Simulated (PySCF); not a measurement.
Run report: N₂, excited-state calculation

N₂, computed with TDDFT wB97X-D/aug-cc-pVTZ, vertical, gas phase, core orbitals frozen in the response (PySCF 2.14.0).

The geometry comes from this level: PBE0-D3(BJ)/def2-TZVP.

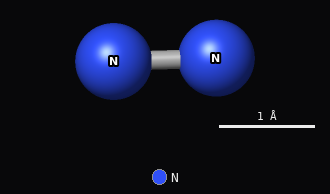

Fig. 1: The structure (ball-and-stick view, seen at a tilt). Bond lengths as drawn: N–N 1.09 Å.

Input:
```
{"job": {"kind": "uv", "xc": "wB97X-D", "basis": "aug-cc-pVTZ", "nstates": 14, "ntriplets": 2}, "charge": 0, "multiplicity": 1}
N      0.000000    -0.000000     0.004367
N     -0.000000     0.000000     1.093833
```

The first line tells a small driver script what to run in PySCF; the rest is the geometry in Å.

Log:
```
coarse grid: 2128 points
cycle   1  E = -109.5246220226  dE =  8.557e-02  |g| = 1.280e-01  |ddm| = 3.072e+00
cycle   2  E = -109.5279379436  dE = -3.316e-03  |g| = 5.197e-02  |ddm| = 2.434e-01
cycle   3  E = -109.5283504473  dE = -4.125e-04  |g| = 5.665e-03  |ddm| = 7.899e-02
cycle   4  E = -109.5283591240  dE = -8.677e-06  |g| = 9.303e-04  |ddm| = 1.984e-02
final grid: 21984 points
cycle   5  E = -109.5296426651  dE = -2.700e-05  |g| = 2.487e-03  |ddm| = 5.010e-02
cycle   6  E = -109.5296434565  dE = -7.914e-07  |g| = 8.806e-04  |ddm| = 9.626e-03
cycle   7  E = -109.5296435897  dE = -1.333e-07  |g| = 1.170e-04  |ddm| = 1.589e-03
cycle   8  E = -109.5296435930  dE = -3.213e-09  |g| = 1.383e-05  |ddm| = 6.253e-04
cycle   9  E = -109.5296435930  dE = -5.795e-11  |g| = 1.671e-06  |ddm| = 8.705e-05
converged SCF energy = -109.5296435930

Static polarisability (au): isotropic 11.855, principal 10.290 10.290 14.983

Singlet excitations
state   eV       nm        f      main configurations
  1   9.4810    130.8   0.00000   H-1->L 0.25, H-2->L+1 0.25, H-2->L 0.24
  2   9.4988    130.5   0.00000   H->L 0.76, H->L+1 0.22
  3   9.4988    130.5   0.00000   H->L+1 0.76, H->L 0.22
  4   9.9812    124.2   0.00000   H-1->L+1 0.46, H-2->L 0.46
  5   9.9816    124.2   0.00000   H-2->L+1 0.46, H-1->L 0.46
  6  12.5969     98.4   0.22027   H->L+2 0.91
  7  12.9933     95.4   0.00000   H->L+3 0.93
  8  13.0263     95.2   0.11721   H->L+4 0.92
  9  13.0263     95.2   0.11721   H->L+5 0.92
 10  13.5281     91.6   0.07937   H-1->L+3 0.71, H-2->L+3 0.11
 11  13.5281     91.6   0.07937   H-2->L+3 0.71, H-1->L+3 0.11
 12  13.7141     90.4   0.00000   H-2->L+2 0.91
 13  13.7141     90.4   0.00000   H-1->L+2 0.91
 14  13.8934     89.2   0.00000   H-1->L+4 0.48, H-2->L+5 0.48

Triplet excitations (Tamm-Dancoff, eV): 7.8561 8.0182
```

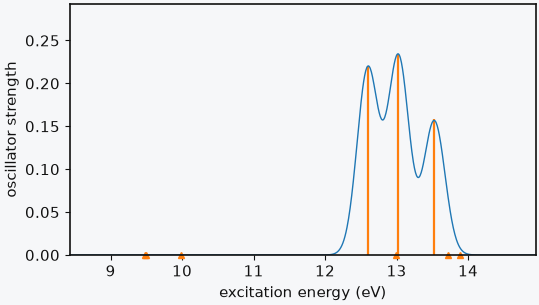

Fig. 2: Computed excitations as sticks (degenerate states added up, dark ones marked on the axis), with a Gaussian envelope of 0.35 eV full width at half maximum, scaled to the tallest. Of the 14 states the lowest lies at 9.48 eV (f = 0.000); the strongest line is at 13.03 eV, or 95 nm (f = 0.234, summed over 2 states that lie within 0.004 eV).

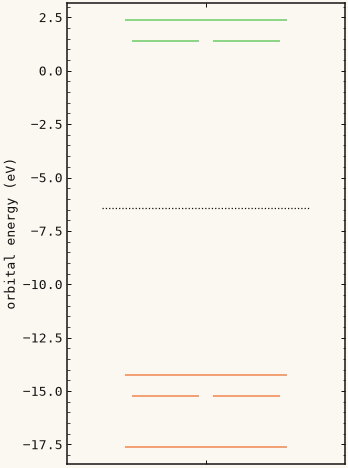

Fig. 3: Orbital energies near the frontier; the dotted line parts filled from empty levels, and levels within 0.02 eV of each other stand side by side. Highest filled −14.26 eV, lowest empty 1.40 eV, 15.66 eV apart.

Summary:

| quantity | value |
| --- | --- |
| outcome | converged |
| total energy | −109.529644 hartree |
| HOMO | −14.26 eV |
| LUMO | 1.40 eV |
| dipole moment | 0.00 D |
| mean polarisability | 11.85 a.u. |
| lowest singlet excitation | 9.48 eV |
| hardware | 2 threads of Intel Xeon @ 2.70GHz, 189 GiB of memory available, shared host |
| wall time | 2 s (CPU time 3.6 s) |
| peak memory | 0.29 GiB |
